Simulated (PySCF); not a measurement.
# C7H10S: spin–spin coupling calculation

- system: C7H10S
- method: BHandHLYP/6-31G indirect spin-spin coupling, non-relativistic, gas phase (PySCF 2.14.0)

The geometry comes from this level: GFN2-xTB. It belongs to a series of runs on one base structure; here: BHandHLYP/6-31G; guess sap. Figures and captions count atoms from 1; the log counts them from 0 in places.

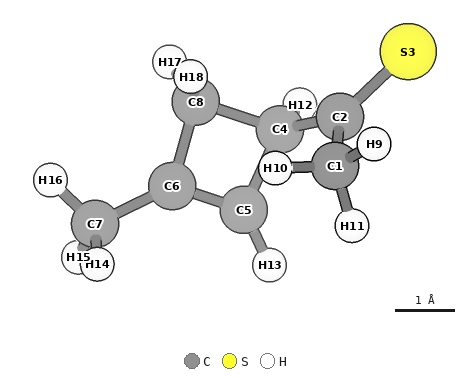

*The structure as given in the input (ball-and-stick view, seen at a tilt; atoms are numbered from 1 in the order of the input).*

Bond lengths as drawn: C–C 1.33 to 1.57 Å, C–H 1.07 to 1.09 Å and C–S 1.63 Å.

## Results in brief

| quantity | value |
| --- | --- |
| outcome | converged |
| total energy | −670.578358 hartree |
| HOMO | −7.09 eV |
| LUMO | −0.50 eV |
| dipole moment | 4.28 D |
| hardware | 1 CPU thread, shared host |
| wall time | 39 s |
| peak memory | 0.69 GiB |

Settings chosen away from the usual ones: BHandHLYP/6-31G; guess sap.

## Input file
```
{"job": {"kind": "j", "xc": "BHandHLYP", "basis": "6-31G", "scf": {"guess": "sap"}}, "charge": 0, "multiplicity": 1}
C     -1.975612    -0.794837    -0.852953
C     -1.911761     0.518314    -0.155795
S     -3.165859     1.554188    -0.176025
C     -0.654509     0.852774     0.561898
C      0.172471    -0.302033     1.078377
C      1.210029    -0.065279     0.275959
C      2.536526    -0.687036     0.037225
C      0.571680     1.135019    -0.374284
H     -2.847831    -0.847046    -1.499293
H     -1.070135    -0.970759    -1.432665
H     -2.042185    -1.591662    -0.110212
H     -0.833928     1.657931     1.276548
H     -0.050355    -1.034290     1.832350
H      2.418039    -1.692431    -0.367316
H      3.095688    -0.769518     0.968243
H      3.112595    -0.093681    -0.668834
H      1.060106     2.087665    -0.178362
H      0.366282     1.049000    -1.439849
```

The first line tells a small driver script what to run in PySCF; the rest is the geometry in Å.

Launch command:
```bash
OMP_NUM_THREADS=1 python <driver script> task.json out
```

## Output
```
final grid: 143928 points
cycle   1  E = -612.9232817956  dE =  4.468e+01  |g| = 6.698e+00  |ddm| = 8.091e+01
cycle   2  E = -460.7944518792  dE =  1.521e+02  |g| = 9.570e+00  |ddm| = 1.136e+02
cycle   3  E = -656.2548834890  dE = -1.955e+02  |g| = 5.718e+00  |ddm| = 8.264e+01
cycle   4  E = -661.3714820264  dE = -5.117e+00  |g| = 4.626e+00  |ddm| = 1.848e+01
cycle   5  E = -670.1715547542  dE = -8.800e+00  |g| = 1.127e+00  |ddm| = 1.616e+01
cycle   6  E = -669.8536763932  dE =  3.179e-01  |g| = 1.376e+00  |ddm| = 3.924e+00
cycle   7  E = -670.5323911453  dE = -6.787e-01  |g| = 3.615e-01  |ddm| = 2.533e+00
cycle   8  E = -670.5435601623  dE = -1.117e-02  |g| = 3.059e-01  |ddm| = 4.441e-01
cycle   9  E = -670.5569319496  dE = -1.337e-02  |g| = 2.365e-01  |ddm| = 1.963e-01
cycle  10  E = -670.5737125132  dE = -1.678e-02  |g| = 1.110e-01  |ddm| = 3.387e-01
cycle  11  E = -670.5780654926  dE = -4.353e-03  |g| = 2.803e-02  |ddm| = 2.665e-01
cycle  12  E = -670.5782749160  dE = -2.094e-04  |g| = 1.776e-02  |ddm| = 6.497e-02
cycle  13  E = -670.5783561957  dE = -8.128e-05  |g| = 1.762e-03  |ddm| = 1.926e-02
cycle  14  E = -670.5783576270  dE = -1.431e-06  |g| = 6.991e-04  |ddm| = 5.463e-03
cycle  15  E = -670.5783577894  dE = -1.625e-07  |g| = 3.171e-04  |ddm| = 1.163e-03
cycle  16  E = -670.5783578221  dE = -3.265e-08  |g| = 8.008e-05  |ddm| = 7.085e-04
cycle  17  E = -670.5783578247  dE = -2.631e-09  |g| = 3.002e-05  |ddm| = 1.671e-04
cycle  18  E = -670.5783578251  dE = -3.588e-10  |g| = 6.089e-06  |ddm| = 7.371e-05
converged SCF energy = -670.5783578251

Indirect spin-spin couplings (Hz)
  i      j    bonds     total        FC       PSO       DSO        SD
  0 C    1 C    1     55.251    57.159    -2.173     0.265         -
  0 C    2 S    2     -0.938     0.486    -1.416    -0.008         -
  0 C    3 C    2      3.631     3.729    -0.130     0.032         -
  0 C    4 C    3      1.376     1.350    -0.029     0.055         -
  0 C    7 C    3      1.929     1.900     0.014     0.014         -
  0 C    8 H    1    161.738   159.951     0.941     0.846         -
  0 C    9 H    1    153.227   151.243     1.068     0.916         -
  0 C   10 H    1    155.260   153.256     1.117     0.887         -
  0 C   11 H    3      3.993     4.209     0.180    -0.396         -
  0 C   16 H    4     -0.265    -0.122     0.153    -0.297         -
  1 C    2 S    1    -25.651    -7.452   -18.247     0.048         -
  1 C    3 C    1     58.639    60.613    -2.303     0.329         -
  1 C    4 C    2    -12.100   -11.914    -0.245     0.059         -
  1 C    5 C    3      9.609     9.611     0.007    -0.009         -
  1 C    6 C    4     -0.839    -0.836     0.033    -0.037         -
  1 C    7 C    2    -13.341   -13.196    -0.211     0.066         -
  1 C    8 H    2     -8.561    -7.922    -0.666     0.027         -
  1 C    9 H    2    -16.465   -16.272    -0.274     0.081         -
  1 C   10 H    2    -21.596   -21.629    -0.065     0.098         -
  1 C   11 H    2     -9.942    -9.484    -0.584     0.125         -
  1 C   12 H    3      1.593     1.579     0.020    -0.006         -
  1 C   13 H    5      4.228     4.284     0.021    -0.078         -
  1 C   14 H    5      2.422     2.528     0.082    -0.188         -
  1 C   16 H    3      2.563     2.652     0.093    -0.182         -
  1 C   17 H    3      4.631     4.239     0.031     0.361         -
  2 S    3 C    2     -1.382    -0.231    -1.153     0.002         -
  2 S    4 C    3      1.770     1.927    -0.142    -0.015         -
  2 S    5 C    4     -0.349    -0.339     0.007    -0.017         -
  2 S    7 C    3      3.020     3.167    -0.140    -0.007         -
  2 S    8 H    3      0.803     1.577    -0.791     0.016         -
  2 S    9 H    3      4.194     4.793    -0.497    -0.102         -
  2 S   10 H    3      5.012     5.424    -0.335    -0.077         -
  2 S   11 H    3      1.281     1.859    -0.610     0.033         -
  2 S   12 H    4     -0.177    -0.027    -0.093    -0.058         -
  2 S   13 H    6     -0.216    -0.130    -0.039    -0.048         -
  2 S   16 H    4     -0.188    -0.066    -0.083    -0.039         -
  2 S   17 H    4     -0.355    -0.305    -0.037    -0.012         -
  3 C    4 C    1     60.179    60.359    -0.463     0.283         -
  3 C    5 C    2    -12.004   -11.893    -0.184     0.074         -
  3 C    6 C    3      7.666     7.785    -0.052    -0.068         -
  3 C    7 C    1     47.192    45.691     1.227     0.273         -
  3 C    8 H    3      5.885     6.119     0.115    -0.348         -
  3 C    9 H    3      3.188     3.149    -0.129     0.167         -
  3 C   10 H    3      3.431     3.429    -0.045     0.047         -
  3 C   11 H    1    176.757   174.941     0.507     1.308         -
  3 C   12 H    2      0.354     0.542     0.061    -0.248         -
  3 C   13 H    4     -3.775    -3.612     0.078    -0.241         -
  3 C   14 H    4     -3.367    -3.214     0.088    -0.241         -
  3 C   15 H    4     -0.649    -0.529     0.126    -0.246         -
  3 C   16 H    2     -7.614    -7.870     0.263    -0.007         -
  3 C   17 H    2     -7.269    -7.609     0.347    -0.006         -
  4 C    5 C    1    100.384   109.587    -9.465     0.262         -
  4 C    6 C    2     -6.147    -5.653    -0.445    -0.049         -
  4 C    7 C    2    -16.027   -15.995    -0.076     0.044         -
  4 C    9 H    4     -1.897    -2.118    -0.032     0.252         -
  4 C   10 H    4     -2.237    -2.508    -0.078     0.350         -
  4 C   11 H    2    -14.172   -14.262     0.152    -0.061         -
  4 C   12 H    1    178.755   177.852    -0.142     1.045         -
  4 C   13 H    3     16.114    16.369    -0.139    -0.116         -
  4 C   14 H    3     14.343    14.628    -0.202    -0.083         -
  4 C   15 H    3      9.673    10.052     0.068    -0.446         -
  4 C   16 H    3     16.881    17.255    -0.011    -0.364         -
  4 C   17 H    3     17.173    17.560    -0.020    -0.367         -
  5 C    6 C    1     56.476    57.227    -0.981     0.230         -
  5 C    7 C    1     57.013    57.328    -0.581     0.266         -
  5 C    8 H    5      0.280     0.401     0.109    -0.230         -
  5 C    9 H    5      0.712     0.441    -0.069     0.340         -
  5 C   10 H    5      1.159     1.088     0.076    -0.005         -
  5 C   11 H    3     15.496    15.858    -0.073    -0.290         -
  5 C   12 H    2    -11.641    -9.699    -1.457    -0.485         -
  5 C   13 H    2    -18.748   -18.706    -0.012    -0.029         -
  5 C   14 H    2    -16.943   -16.839    -0.060    -0.044         -
  5 C   15 H    2    -10.336   -10.112    -0.189    -0.035         -
  5 C   16 H    2    -16.546   -16.632     0.160    -0.074         -
  5 C   17 H    2    -16.327   -16.400     0.126    -0.053         -
  6 C    7 C    2      0.034     0.155    -0.101    -0.021         -
  6 C    8 H    6     -0.170    -0.076     0.088    -0.182         -
  6 C   10 H    6     -0.206    -0.183     0.044    -0.067         -
  6 C   11 H    4     -1.455    -1.286     0.129    -0.298         -
  6 C   12 H    3      2.933     3.111    -0.001    -0.176         -
  6 C   13 H    1    156.200   154.250     1.213     0.738         -
  6 C   14 H    1    156.230   154.304     1.196     0.730         -
  6 C   15 H    1    157.150   155.236     1.177     0.738         -
  6 C   16 H    3      1.881     1.934     0.077    -0.130         -
  6 C   17 H    3      1.840     1.882     0.065    -0.107         -
  7 C    8 H    4     -0.868    -0.747     0.083    -0.205         -
  7 C    9 H    4     -2.892    -3.075    -0.135     0.318         -
  7 C   10 H    4     -5.255    -5.163     0.083    -0.174         -
  7 C   11 H    2     -9.547    -9.805     0.284    -0.026         -
  7 C   12 H    3     13.003    13.451     0.119    -0.568         -
  7 C   13 H    3      4.851     5.011     0.094    -0.253         -
  7 C   14 H    3      5.706     5.895     0.107    -0.295         -
  7 C   15 H    3      6.558     6.494    -0.045     0.109         -
  7 C   16 H    1    171.632   169.966     0.649     1.018         -
  7 C   17 H    1    168.858   167.122     0.666     1.070         -
  8 H    9 H    2    -20.061   -18.767     0.893    -2.187         -
  8 H   10 H    2    -24.742   -23.544     0.943    -2.140         -
  8 H   11 H    4     -0.649     0.404     0.671    -1.724         -
  8 H   12 H    5     -0.471     0.133     0.431    -1.035         -
  8 H   14 H    7     -0.386     0.121     0.379    -0.886         -
  8 H   15 H    7     -0.392     0.001     0.292    -0.685         -
  8 H   16 H    5     -0.434     0.296     0.519    -1.248         -
  9 H   10 H    2    -33.245   -32.284     0.860    -1.821         -
  9 H   11 H    4     -2.118    -1.177     0.694    -1.636         -
  9 H   13 H    7      0.683     0.144    -0.418     0.957         -
  9 H   14 H    7     -0.287     0.000     0.250    -0.537         -
  9 H   16 H    5     -0.280     0.231     0.413    -0.924         -
  9 H   17 H    5      1.633     0.253    -1.046     2.425         -
 10 H   11 H    4     -2.523    -1.853     0.492    -1.163         -
 10 H   12 H    5      0.931     0.127    -0.521     1.325         -
 10 H   13 H    7      0.516     0.393    -0.120     0.244         -
 10 H   15 H    7     -0.422    -0.045     0.279    -0.656         -
 10 H   16 H    5      0.643     1.429     0.620    -1.407         -
 10 H   17 H    5      0.650     1.052     0.296    -0.698         -
 11 H   12 H    3      2.804     3.404     0.403    -1.002         -
 11 H   13 H    5      4.836     5.592     0.562    -1.319         -
 11 H   14 H    5      5.015     5.450     0.312    -0.747         -
 11 H   16 H    3      8.229     7.850    -0.240     0.619         -
 11 H   17 H    3      3.041     4.126     0.782    -1.868         -
 12 H   13 H    4     -6.194    -5.921     0.012    -0.285         -
 12 H   14 H    4     -5.018    -4.849    -0.068    -0.101         -
 12 H   15 H    4     -1.988    -0.890     0.582    -1.680         -
 12 H   16 H    4     -5.418    -4.127     0.729    -2.021         -
 12 H   17 H    4     -4.587    -3.283     0.746    -2.050         -
 13 H   14 H    2    -30.580   -29.304     1.131    -2.407         -
 13 H   15 H    2    -24.013   -22.591     1.059    -2.481         -
 13 H   16 H    4     -6.160    -5.259     0.595    -1.496         -
 13 H   17 H    4     -4.991    -4.680     0.096    -0.407         -
 14 H   15 H    2    -23.293   -21.819     1.053    -2.527         -
 14 H   16 H    4     -4.449    -3.989     0.209    -0.669         -
 14 H   17 H    4     -5.428    -4.521     0.597    -1.504         -
 15 H   16 H    4     -0.709    -0.889    -0.214     0.394         -
 15 H   17 H    4     -0.636    -0.797    -0.195     0.355         -
 16 H   17 H    2    -24.717   -23.765     0.965    -1.917         -
```

Hardware: one thread of Arm Neoverse N1. The machine was shared with other jobs.
